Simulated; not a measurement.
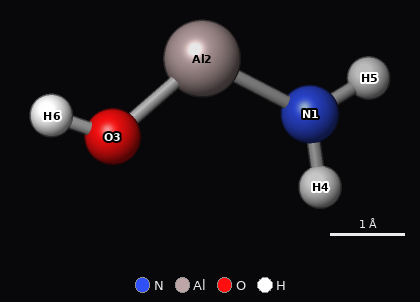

*The structure as given in the input (ball-and-stick view, seen at a tilt; atoms are numbered from 1 in the order of the input). Sticks mark near contacts.*

# Nudged elastic band of AlNH3O

System: AlNH3O, multiplicity 2, SMILES [NH2][Al][OH].
Method: UKS B3LYP-D4/def2-TZVP.

It belongs to a series of runs on one base structure; here: band between the two ends. Figures and captions count atoms from 1; the log counts them from 0 in places.

**The input**
```yaml
crystal:
  periodic: [false, false, false]
  atoms:
    - { symbol: "N", position_ang: [-0.919969, 0.238679, -0.772401] }
    - { symbol: Al, position_ang: [0.639756, 0.570474, 0.005525] }
    - { symbol: O, position_ang: [1.172467, -0.596094, 1.137904] }
    - { symbol: H, position_ang: [-1.484186, -0.577222, -0.582512] }
    - { symbol: H, position_ang: [-1.361542, 0.82927, -1.458403] }
    - { symbol: H, position_ang: [1.995474, -0.529207, 1.623687] }
magnetization:
  spin_polarized: true
  initial_magnetization: 1
basis:
  gaussian: { orbitals: def2-TZVP }
hamiltonian:
  xc: b3lyp
  dispersion: d4
neb:
  order_check: false
  images: 6
  f_tol: 0.05
  max_iterations: 60
  climbing: false
  final_atoms:
    - { symbol: "N", position_ang: [-0.99163218, 0.08267551, -0.71386191] }
    - { symbol: Al, position_ang: [0.04110068, -0.71399521, 0.48867775] }
    - { symbol: O, position_ang: [1.49262296, 0.10315193, 0.87797017] }
    - { symbol: H, position_ang: [-1.87548819, -0.26646525, -1.04693588] }
    - { symbol: H, position_ang: [-0.76007587, 0.95983006, -1.15758397] }
    - { symbol: H, position_ang: [2.13547259, -0.22929704, 1.50553383] }
  initial_path:
    images:
      - { positions_ang: [[-0.919969, 0.238679, -0.772401], [0.639756, 0.570474, 0.005525], [1.172467, -0.596094, 1.137904], [-1.484186, -0.577222, -0.582512], [-1.361542, 0.82927, -1.458403], [1.995474, -0.529207, 1.623687]] }
      - { positions_ang: [[-0.93784948, 0.21699773, -0.77223705], [0.67652666, 0.31012383, -0.12572396], [1.2047197, -0.62055725, 1.16919492], [-1.50017421, -0.59734055, -0.70201184], [-1.29755233, 0.9466559, -1.23147557], [1.89632966, -0.31997966, 1.61605351]] }
      - { positions_ang: [[-0.95572996, 0.19531647, -0.7720731], [0.71329732, 0.04977365, -0.25697292], [1.2369724, -0.6450205, 1.20048584], [-1.51616242, -0.6174591, -0.82151169], [-1.23356267, 1.0640418, -1.00454814], [1.79718532, -0.11075232, 1.60842002]] }
      - { positions_ang: [[-0.97361043, 0.1736352, -0.77190916], [0.75006798, -0.21057652, -0.38822189], [1.26922511, -0.66948375, 1.23177676], [-1.53215064, -0.63757765, -0.94101153], [-1.169573, 1.1814277, -0.77762071], [1.69804098, 0.09847502, 1.60078652]] }
      - { positions_ang: [[-0.98384803, 0.15134899, -0.76354643], [0.6645458, -0.39407213, -0.31920006], [1.31496167, -0.56959147, 1.19464335], [-1.58805095, -0.59318382, -1.0073578], [-1.08364927, 1.20007913, -0.73464656], [1.71804078, 0.1413193, 1.5839075]] }
      - { positions_ang: [[-0.98644275, 0.12845783, -0.74698492], [0.45673076, -0.50071315, -0.04990746], [1.3741821, -0.34534367, 1.08908563], [-1.68386336, -0.48427763, -1.02055049], [-0.97579147, 1.11999611, -0.8756257], [1.85718472, 0.01778052, 1.55778294]] }
      - { positions_ang: [[-0.98903746, 0.10556667, -0.73042342], [0.24891572, -0.60735418, 0.21938515], [1.43340253, -0.12109587, 0.9835279], [-1.77967577, -0.37537144, -1.03374319], [-0.86793367, 1.03991308, -1.01660483], [1.99632865, -0.10575826, 1.53165839]] }
      - { positions_ang: [[-0.99163218, 0.08267551, -0.71386191], [0.04110068, -0.71399521, 0.48867775], [1.49262296, 0.10315193, 0.87797017], [-1.87548819, -0.26646525, -1.04693588], [-0.76007587, 0.95983006, -1.15758397], [2.13547259, -0.22929704, 1.50553383]] }
```

Hardware: 2 threads of AMD EPYC (Zen 5), 16 GiB of memory available, shared host.

Launch command:
```bash
dft run input.yaml --threads 2 --pin off --max-ram 3072MiB --backend cpu --events-out ev --progress --plain --runs-dir out
```

**What the program printed**
```
Engine: dft, x86_64-unknown-linux-gnu
Functional definition: B3LYP
  parameter a0 = 0.2
  parameter ax = 0.72
  parameter ac = 0.81
  exchange = (1 - a0 - ax)*slater_x + ax*b88_x + a0*exact_x
  correlation = (1 - ac)*vwn_rpa_c + ac*lyp_c
697 factors; their error is unknown
mean field evaluation 1: about -10171.5340 eV, gradient 6.5e1 eV
mean field evaluation 2: about -10109.9581 eV, gradient 1.2e2 eV
mean field evaluation 4: about -10186.5006 eV, gradient 7.1e0 eV
mean field evaluation 8: about -10186.7036 eV, gradient 1.8e-1 eV
mean field evaluation 16: about -10186.7038 eV, gradient 5.3e-5 eV
mean field -10186.70376733 eV, -374.3544586536 hartree, gradient 5.3e-5 eV, S^2 0.751515; 0 other end points of the search recorded, 0 dependent functions left out
the calculation of the forces begins
reference -10186.70398447 eV, -374.3544666333 hartree; 16, 15 occupied and 101, 102 virtual orbitals, 697 factors
697 factors; their error is unknown
mean field evaluation 32: about -10186.7036 eV, gradient 5.3e-5 eV
mean field -10186.70363818 eV, -374.3544539075 hartree, gradient 5.3e-5 eV, S^2 0.751513; 0 other end points of the search recorded, 0 dependent functions left out
[... from here on the field's lines of each further geometry are left out, up to the last ...]
NEB iter   1: max|band force component| = 1.388e1 eV/Å  barrier→ = 3.1316 eV  barrier← = 3.1315 eV  Δτ_max = 0.1992 Å  (229 SCF iters)
NEB iter   2: max|band force component| = 3.653e0 eV/Å  barrier→ = 0.7650 eV  barrier← = 0.7650 eV  Δτ_max = 0.1986 Å  (207 SCF iters)
NEB iter   3: max|band force component| = 1.508e0 eV/Å  barrier→ = 0.3840 eV  barrier← = 0.3840 eV  Δτ_max = 0.1884 Å  (203 SCF iters)
NEB iter   4: max|band force component| = 6.054e-1 eV/Å  barrier→ = 0.2955 eV  barrier← = 0.2954 eV  Δτ_max = 0.1931 Å  (206 SCF iters)
NEB iter   5: max|band force component| = 5.962e-1 eV/Å  barrier→ = 0.2606 eV  barrier← = 0.2605 eV  Δτ_max = 0.1863 Å  (205 SCF iters)
NEB iter   6: max|band force component| = 5.538e0 eV/Å  barrier→ = 0.6775 eV  barrier← = 0.6774 eV  Δτ_max = 0.1029 Å  (203 SCF iters)
NEB iter   7: max|band force component| = 1.517e0 eV/Å  barrier→ = 0.2533 eV  barrier← = 0.2533 eV  Δτ_max = 0.1949 Å  (193 SCF iters)
NEB iter   8: max|band force component| = 4.262e-1 eV/Å  barrier→ = 0.2374 eV  barrier← = 0.2374 eV  Δτ_max = 0.1092 Å  (200 SCF iters)
NEB iter   9: max|band force component| = 1.734e-1 eV/Å  barrier→ = 0.2306 eV  barrier← = 0.2305 eV  Δτ_max = 0.0178 Å  (192 SCF iters)
NEB iter  10: max|band force component| = 5.951e-2 eV/Å  barrier→ = 0.2292 eV  barrier← = 0.2291 eV  Δτ_max = 0.0090 Å  (197 SCF iters)
the calculation of the forces begins
reference -10186.66327657 eV, -374.3529706458 hartree; 16, 15 occupied and 101, 102 virtual orbitals, 697 factors
697 factors; their error is unknown
mean field evaluation 672: about -10186.4767 eV, gradient 3.7e-4 eV
mean field -10186.47672767 eV, -374.3461151001 hartree, gradient 4.5e-5 eV, S^2 0.752331; 1 other end points of the search recorded, 0 dependent functions left out
the calculation of the forces begins
reference -10186.47694704 eV, -374.3461231617 hartree; 16, 15 occupied and 101, 102 virtual orbitals, 697 factors
NEB iter  11: max|band force component| = 1.665e-2 eV/Å  barrier→ = 0.2290 eV  barrier← = 0.2289 eV  Δτ_max = 0.0000 Å  (379 SCF iters)
```

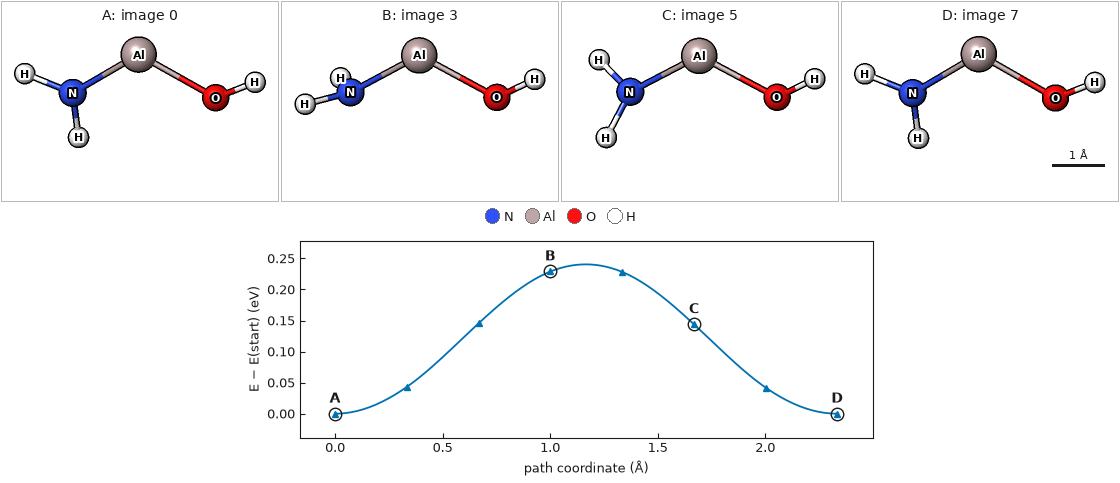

*Images of the last band (counted from 0; ball-and-stick, seen at a tilt) above the energy along the path; the line is a cubic interpolation that uses the forces.*

The highest image is number 3, 0.229 eV above the start and 0.229 eV above the end; start and end have the same energy. The path is 2.34 Å long. The band converged in 11 iterations.

```
Total energy: -10186.61260212 eV, -374.3511083940 hartree
Atom 0 at    -1.021622     0.161121    -0.665482 Å, force     0.008813     0.025656     0.002041 eV/Å
Atom 1 at     0.723667     0.087787    -0.239790 Å, force    -0.002100     0.089005     0.017759 eV/Å
Atom 2 at     1.171181    -0.344856     1.353900 Å, force    -0.004945    -0.053267    -0.016964 eV/Å
Atom 3 at    -1.512527    -0.606649    -1.103589 Å, force    -0.005757    -0.031273     0.055848 eV/Å
Atom 4 at    -1.411410     1.028784    -1.009644 Å, force     0.002529    -0.013807    -0.060070 eV/Å
Atom 5 at     2.092712    -0.390288     1.618405 Å, force     0.001461    -0.016313     0.001385 eV/Å
Dipole moment:     0.114455     0.037755    -0.293671 e Å
this run last wrote the band of iteration 11 to [file]
```

**The last band as extended XYZ (Å, eV, eV/Å)**
```
6
Properties=species:S:1:pos:R:3:forces:R:3 image=0 energy=-10186.84138
N    -0.9200    0.2387   -0.7724    0.0012  -0.0005   0.0002
Al    0.6398    0.5705    0.0055    0.0009   0.0000   0.0004
O     1.1725   -0.5961    1.1379    0.0011  -0.0004   0.0017
H    -1.4842   -0.5772   -0.5825   -0.0002   0.0033  -0.0024
H    -1.3615    0.8293   -1.4584   -0.0011  -0.0030   0.0020
H     1.9955   -0.5292    1.6237   -0.0018   0.0005  -0.0019
6
Properties=species:S:1:pos:R:3:forces:R:3 image=1 energy=-10186.79820
N    -0.9517    0.2118   -0.7591    0.0267   0.0096  -0.0325
Al    0.6777    0.4180   -0.0807   -0.0299   0.1348   0.0732
O     1.1690   -0.5375    1.2508    0.0069  -0.0734  -0.0579
H    -1.5349   -0.6120   -0.7461    0.0153   0.0068   0.1171
H    -1.3684    0.9270   -1.3348   -0.0022  -0.0466  -0.0956
H     2.0502   -0.4713    1.6237   -0.0167  -0.0312  -0.0043
6
Properties=species:S:1:pos:R:3:forces:R:3 image=2 energy=-10186.69574
N    -0.9899    0.1925   -0.7111    0.0241   0.0229  -0.0427
Al    0.7103    0.2576   -0.1697   -0.0166   0.1971   0.0684
O     1.1671   -0.4505    1.3184    0.0080  -0.1210  -0.0384
H    -1.5377   -0.6281   -0.9263   -0.0015  -0.0235   0.1491
H    -1.3841    0.9939   -1.1822   -0.0040  -0.0413  -0.1309
H     2.0763   -0.4295    1.6247   -0.0099  -0.0344  -0.0056
6
Properties=species:S:1:pos:R:3:forces:R:3 image=3 energy=-10186.61238
N    -1.0216    0.1611   -0.6655    0.0088   0.0257   0.0020
Al    0.7237    0.0878   -0.2398   -0.0021   0.0890   0.0178
O     1.1712   -0.3449    1.3539   -0.0049  -0.0533  -0.0170
H    -1.5125   -0.6066   -1.1036   -0.0058  -0.0313   0.0558
H    -1.4114    1.0288   -1.0096    0.0025  -0.0138  -0.0601
H     2.0927   -0.3903    1.6184    0.0015  -0.0163   0.0014
6
Properties=species:S:1:pos:R:3:forces:R:3 image=4 energy=-10186.61312
N    -1.0286    0.1343   -0.6605   -0.0037  -0.0292  -0.0039
Al    0.7036   -0.1528   -0.2783   -0.0062  -0.0947  -0.0124
O     1.1970   -0.1924    1.3588    0.0083   0.0575   0.0129
H    -1.5402   -0.5553   -1.1951    0.0064   0.0306  -0.0571
H    -1.4017    1.0491   -0.8754   -0.0036   0.0196   0.0620
H     2.1119   -0.3470    1.6043   -0.0013   0.0163  -0.0015
6
Properties=species:S:1:pos:R:3:forces:R:3 image=5 energy=-10186.69743
N    -1.0088    0.1383   -0.6980    0.0036  -0.0429  -0.0471
Al    0.5797   -0.4939   -0.1853   -0.0675  -0.1821   0.0791
O     1.2661    0.0007    1.3014    0.0384   0.1112  -0.0462
H    -1.6515   -0.4798   -1.1718    0.0138   0.0449  -0.1274
H    -1.2630    1.0969   -0.8861    0.0091   0.0337   0.1494
H     2.1196   -0.3263    1.5936    0.0027   0.0352  -0.0078
6
Properties=species:S:1:pos:R:3:forces:R:3 image=6 energy=-10186.79936
N    -0.9869    0.1195   -0.7349    0.0057  -0.0367  -0.0250
Al    0.2999   -0.7389    0.1389   -0.0845  -0.0626   0.1133
O     1.4016    0.1405    1.1084    0.0334   0.0344  -0.0798
H    -1.7981   -0.3724   -1.0764    0.0135   0.0060  -0.1043
H    -0.9961    1.0763   -1.0561    0.0247   0.0296   0.1109
H     2.1217   -0.2892    1.5739    0.0071   0.0292  -0.0152
6
Properties=species:S:1:pos:R:3:forces:R:3 image=7 energy=-10186.84131
N    -0.9916    0.0827   -0.7139    0.0061   0.0037   0.0018
Al    0.0411   -0.7140    0.4887   -0.0117  -0.0071  -0.0026
O     1.4926    0.1032    0.8780    0.0067  -0.0008   0.0012
H    -1.8755   -0.2665   -1.0469    0.0003  -0.0026   0.0015
H    -0.7601    0.9598   -1.1576   -0.0072   0.0045  -0.0067
H     2.1355   -0.2293    1.5055    0.0058   0.0023   0.0048
```

**Key numbers**

- outcome: converged
- highest image above the start: 0.229 eV
- highest image above the end: 0.229 eV
- wall time: 56 s (CPU time 1.8 min)
- peak memory: 0.25 GiB

**Remarks**

Whether the highest image is a saddle point, and of what order, was not checked.
